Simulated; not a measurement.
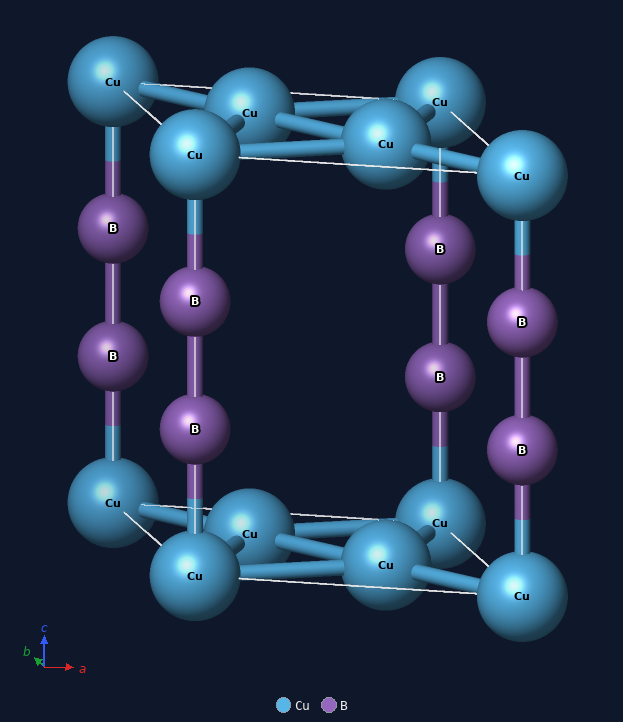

The image is a ball-and-stick drawing of a crystal, viewed slightly off an axis. The edges of the conventional unit cell are marked. Cell: a = 4.21 Å, b = 4.21 Å, c = 5.34 Å, α = 90.00°, β = 90.00°, γ = 120.00°.

It goes back to a random cell made by a generator, so it need not be a real form of the compound. Earlier steps of the study may have refined or changed the cell and positions. A calculation with the program used it as input.

Question: Describe the arrangement of the atoms.

Answer: Chemical formula Cu$_{3}$B$_{2}$. The lattice is primitive hexagonal and the space group P6/mmm (No. 191). One cell contains 3 Cu, 2 B, 5 atoms in all. B sits among one Cu and one B in a nearly linear arrangement (about 1.9 Å to Cu, 1.6 Å to B). Cu takes two kinds of site: 2c with six Cu at about 2.4 Å; 1a with six Cu and two B (about 2.4 Å to Cu, 1.9 Å to B). The bonds build a three-dimensional framework.

The calculation used DFT PBE, scalar-relativistic, plane waves, PAW, with E_cut = 420 eV, a 12×12×8 mesh of k-points, Gaussian smearing of 0.1 eV, no spin polarisation.

Question: What is the electronic character?

Answer: A metal: bands cross the Fermi level.

Question: What net charge does each kind of atom have (Bader)?

Answer: Cu -0.25 to +0.16 e; B -0.03 e.

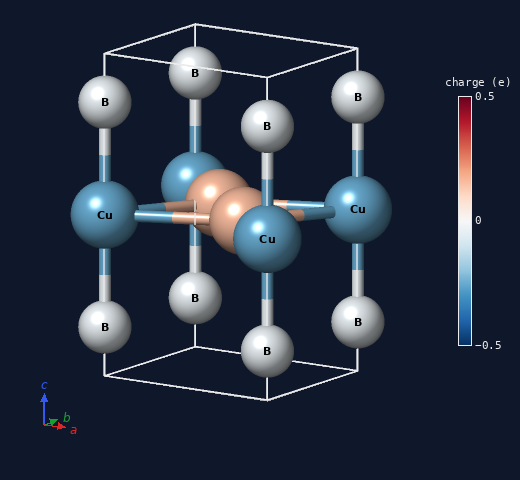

The atoms coloured by those charges. The run's cell of 5 atoms is drawn, so axes and origin can differ from the first picture.

Question: Are forces and stress small enough to call this relaxed?

Answer: Yes. All forces vanish to within 0.01 eV/Å. The pressure is 0.0 GPa, close to zero.

Run time: the PBE single point behind this (5 atoms in its input) took 91 s (wall time) on one thread of Intel Xeon Platinum 8223CL (Skylake/Cascade Lake), with a peak memory of 0.64 GiB. Launch command: `dft run input.yaml --threads 1 --pin off --max-ram 2560MiB --backend cpu --events-out ev --progress --plain --runs-dir out`. The host was shared with other jobs. The program was a development build.
